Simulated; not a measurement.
# What KBiO3 (model cell, started as cubic perovskite with Bi in the octahedra) distorts into, part 3 of 3

Aim: this structure of KBiO3 (model cell, started as cubic perovskite with Bi in the octahedra) is to be tested for unstable modes, and one is followed downhill.

DFT PBEsol, scalar-relativistic, plane waves, PAW; PAW set soft_1.

So far. Step 5 (Energy along the mode, all amplitudes (two of the runs …): The lowest of the steps tried is at 0.32 Å, 9.00 meV/atom below the parent; the bottom of the well need not coincide with a step. Step 7 (The new phase in its own primitive cell): The largest force component left is 0.21 meV/Å and the pressure is 0.003 GPa, within the tolerances set. The cell now holds 14.68 Å³/atom. The relaxed cell has a = 5.884, c = 8.477 Å (conventional setting).

The structure was built from a prototype and need not be the compound's stable phase.

## 8. Modes of the new phase

A relaxed structure may still be a saddle point, so its zone-centre modes are computed. No field response is asked, since the mesh shows no gap.

Input file input.yaml:

```yaml
crystal:
  lattice:
    - [-2.9421899571, 2.9421899571, 4.2385565933]
    - [2.9421899571, -2.9421899571, 4.2385565933]
    - [2.9421899571, 2.9421899571, -4.2385565933]
  atoms:
    - { symbol: K, position: [0.75, 0.25, 0.5] }
    - { symbol: K, position: [0.25, 0.75, 0.5] }
    - { symbol: Bi, position: [0.0, 0.0, 0.0] }
    - { symbol: Bi, position: [0.5, 0.5, 0.0] }
    - { symbol: O, position: [0.7947882723, 0.2947882723, 0.0895765446] }
    - { symbol: O, position: [0.2052117277, 0.7052117277, 0.9104234554] }
    - { symbol: O, position: [0.75, 0.75, 0.0] }
    - { symbol: O, position: [0.25, 0.25, 0.0] }
    - { symbol: O, position: [0.2947882723, 0.2052117277, 0.5] }
    - { symbol: O, position: [0.7052117277, 0.7947882723, 0.5] }
kpoints:
  mp_grid: { grid: [8, 8, 8] }
hamiltonian:
  xc: pbesol
  pseudopotentials: { kind: paw, paw: { folder: soft_1 }, xc_functional: pbe }
scf:
  occupations: { method: methfessel_paxton, width: 0.2 }
output:
  eigenvalues: true
phonons:
  method: dfpt
```

Run with:

```console
dft run input.yaml --threads 4 --pin off --max-ram 16384MiB --backend cpu --events-out ev --progress --plain --runs-dir out
```

Numbers of over 12 decimals in the logs are rounded to 6 here.

Output:

```text
[...]
Crystal: 10 atoms, lattice volume = 146.764 Å³
Basis set: ecut = 420 eV, 2815 PW (Γ), exchange–correlation on 80×80×80 points (8 copies of the dense FFT grid, shifted against one another)
Bands: 52, of which v1, the nominal top of the filled ones, is band 42 counted from 1 (41 counted from 0)
Symmetry: 16 space group operations
k-points: 260 of 512 (irreducible under 1 space group operation, time reversal used)
[...]
SCF iter   1: F=—  HF=-30884.806257 eV  |F-HF|=—  |Δ(HF+E_count)|=         —  Δρ=6.27e-2  dr2=6.11e0  ethr=3.10e-3  ⟨swp⟩=9.0  Hψ=63608  notcnv=0  defer=118
[...]
SCF iter  13: F=-30882.188564 eV  HF=-30882.188564 eV  |F-HF|=3.64e-12  |Δ(HF+E_count)|=  4.00e-11  S|Δr|=    0.00e0  Δρ=6.46e-8  dr2=5.25e-12  ethr=1.00e-12  ⟨swp⟩=16.1  Hψ=86249  notcnv=0
SCF 1 converged in 13 iterations: F = -30882.188564 eV  dr2 = 5.25e-12
[...]
DFPT response loops at Γ: preconditioner auto → Kerker (q_TF=auto, 2.486 Å⁻¹) (partly filled bands, converged f_vac=0.016); β = 1.00, the filter's whole step (`scf.mixing.beta` (0.50) is not read by the response loops under this deck's `scf.mixing.preconditioner`; to damp them name `kerker` or `kerker_dos`, under which they read `scf.mixing.beta`, and type it under 1.00, their step now; both keys bind the ground state too); Broyden in place of MSR1
SCF converged after 13 iterations
[...]
Free energy (F): -30882.188564 eV
[...]
Internal energy: -30882.190188 eV  (E = F + TS)
E sigma→0 (E₀):  -30882.188970 eV
Entropy (-TS):   0.001624 eV (0.162 meV/atom)
Fermi energy:    7.172056 eV
[...]
--- Band table (eV; the first three rows and the last of 260) ---
  k-point 0: bands = [... 38 lower, 6.4160, 6.4160, 7.0587, 7.1844, 7.1844, 12.3919, 12.4216, 12.5384, ... 6 higher]
  k-point 1: bands = [... 38 lower, 6.4084, 6.4122, 7.0451, 7.0762, 7.1854, 11.6533, 12.6142, 12.6816, ... 6 higher]
  k-point 2: bands = [... 38 lower, 6.3723, 6.4768, 6.7131, 7.1865, 7.2853, 11.1645, 13.0667, 13.0722, ... 6 higher]
  k-point 259: bands = [... 38 lower, 6.2996, 6.3843, 6.3843, 6.9407, 9.2429, 10.7532, 13.8651, 13.8651, ... 6 higher]
--- Phonons (Γ-DFPT): 8 representative perturbations + reference, on 260 of 512 k-points (Σ response iterations 27) ---
  k mesh reduced under 1 symmetry operation, with k and −k counted as one. Each operation leaves every solved perturbation unchanged. A smaller set is not used because it would not reduce the number of displacements times k-points to solve
  ASR residual: 2.361e-5 → 0.000e0 eV/Å²; symmetrization residual: 2.182e-5 eV/Å²
  ASR residual per site (eV/Å²): 7.51e-6 7.51e-6 1.34e-5 1.34e-5 1.16e-5 1.16e-5 2.36e-5 2.36e-5 1.16e-5 1.16e-5
  Γ frequencies (cm⁻¹): -61.97 -61.97 0.00 0.00 0.00 132.15 132.15 137.57 137.57 146.17 146.37 146.37 166.01 166.01 166.97 170.64 184.79 195.31 200.59 221.33 221.33 259.82 259.82 286.28 411.01 442.28 520.67 534.92 534.92 623.51
  non-analytic LO–TO correction: not included (Born effective charges unavailable; polar crystals: no LO–TO splitting at Γ)
```

The job ended after 7.9 min (4 threads of Arm Neoverse V2, shared host; peak memory 5.6 GiB; 31 min of CPU time).

Numbers from this step:

```
sum-rule residual before enforcement                    : 2.36e-5 eV/Å²
point group                                             : 4/mmm
highest optical mode at the zone centre (no LO-TO term) : 623.5 cm⁻¹
lowest optical zone-centre mode                         : -61.97 cm⁻¹
```

Patterns of degenerate modes are one choice out of their space. Modes at Γ, with each element's share of the kinetic energy (negative means imaginary):

| mode | frequency (cm⁻¹) | symmetry | K % | Bi % | O % |
| --- | --- | --- | --- | --- | --- |
| 1 | -62.0 | Eg | 3 | 0 | 97 |
| 2 | -62.0 | Eg | 3 | 0 | 97 |
| 3 | 0.0 | acoustic | 13 | 71 | 16 |
| 4 | 0.0 | acoustic | 13 | 71 | 16 |
| 5 | 0.0 | acoustic | 13 | 71 | 16 |
| 6 | 132.2 | Eu | 1 | 4 | 95 |
| 7 | 132.2 | Eu | 1 | 4 | 95 |
| 8 | 137.6 | Eu | 81 | 17 | 1 |
| 9 | 137.6 | Eu | 81 | 17 | 1 |
| 10 | 146.2 | A2u | 50 | 25 | 25 |
| 11 | 146.4 | Eg | 97 | 0 | 3 |
| 12 | 146.4 | Eg | 97 | 0 | 3 |
| 13 | 166.0 | Eu | 4 | 66 | 30 |
| 14 | 166.0 | Eu | 4 | 66 | 30 |
| 15 | 167.0 | B2g | 100 | 0 | 0 |
| 16 | 170.6 | A1g | 0 | 0 | 100 |
| 17 | 184.8 | A1u | 0 | 100 | 0 |
| 18 | 195.3 | B1u | 0 | 0 | 100 |
| 19 | 200.6 | A2u | 37 | 1 | 63 |
| 20 | 221.3 | Eu | 1 | 38 | 61 |
| 21 | 221.3 | Eu | 1 | 38 | 61 |
| 22 | 259.8 | Eg | 0 | 0 | 100 |
| 23 | 259.8 | Eg | 0 | 0 | 100 |
| 24 | 286.3 | B2g | 0 | 0 | 100 |
| 25 | 411.0 | A2g | 0 | 0 | 100 |
| 26 | 442.3 | B1g | 0 | 0 | 100 |
| 27 | 520.7 | A2u | 0 | 4 | 96 |
| 28 | 534.9 | Eu | 0 | 4 | 96 |
| 29 | 534.9 | Eu | 0 | 4 | 96 |
| 30 | 623.5 | A2g | 0 | 0 | 100 |

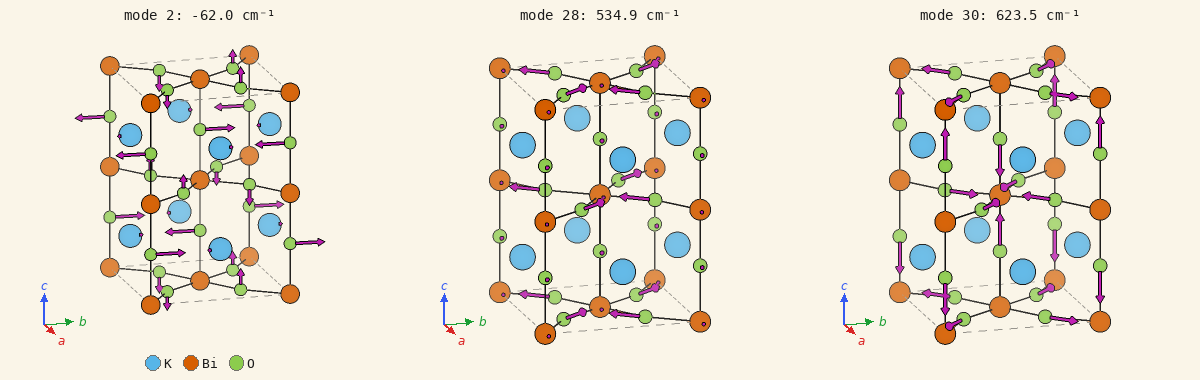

Displacement patterns of modes 2, 28 and 30 at Γ; arrows are exaggerated. Some periodic images of atoms are drawn too.

Before it was imposed, the acoustic sum rule was missed by 2.4e-5 eV/Å². Small misses are needed for a sound result but don't prove that mesh and cutoff are converged. The lowest optical mode is imaginary, 62.0i cm⁻¹, so the energy falls along it.

## 9. What came out

```json
{"unstable mode of the parent": "q = (-0.5, -0.5, -0.5), 139i cm⁻¹", "depth at the lowest point sampled": "9.00 meV/atom", "largest atomic shift at that point": "0.32 Å", "space group reached (within 0.01 Å)": "I4/mcm", "energy gained over the parent (first relaxation, on the mesh of the frozen mode)": "11.2 meV/atom", "volume per atom, phase reached": "14.7 Å³", "lowest optical zone-centre mode, phase reached": "-62.0 cm⁻¹", "highest optical mode at the zone centre (no LO-TO term), phase reached": "624 cm⁻¹"}
```

In words: Along this mode the structure falls into I4/mcm, 11.2 meV/atom below the parent. At the parent's cell the well is 8.999 meV/atom deep on the steps tried, with its lowest point at a shift of 0.32 Å. Relaxing atoms and cell changes the gain by +2.21 meV/atom against the lowest step (energies at zero smearing). The new phase still has an imaginary mode at the zone centre of its cell, so it is a saddle point on the way to a lower structure. Of the 4 patterns followed to their end from this parent, this one ends 2.41 meV/atom above the lowest, R-3c. Another end point lies within 1 meV/atom; how such a difference moves with mesh and cutoff was not tested. Each path keeps the symmetry of its pattern, so a lower phase may lie along a pattern not tried. With no gap, or one that is small against the smearing, the frequencies hang on the k mesh and the smearing, most of all near Kohn anomalies. A semilocal functional can close a gap that the real compound would have, so the metallic treatment may be an artefact of the level. Spin-orbit coupling is left out, which can matter for the heavy elements here. The PAW files were made for PBE and serve the other functionals too. A phonon run warned that its eigensolver left some bands unconverged in a pass. The starting cell was built on a prototype and not taken from a measurement, so the phase need not exist.

[Logs are printed without paths, hosts, clocks, repeated set-up lines and the standing remarks that a program may print on its own settings, such as how far it seeks lower states.]

[Hosts, paths, dates, database ids (printed as entryN), source tags and the programs' standing remarks are cut or masked in the printed files.]
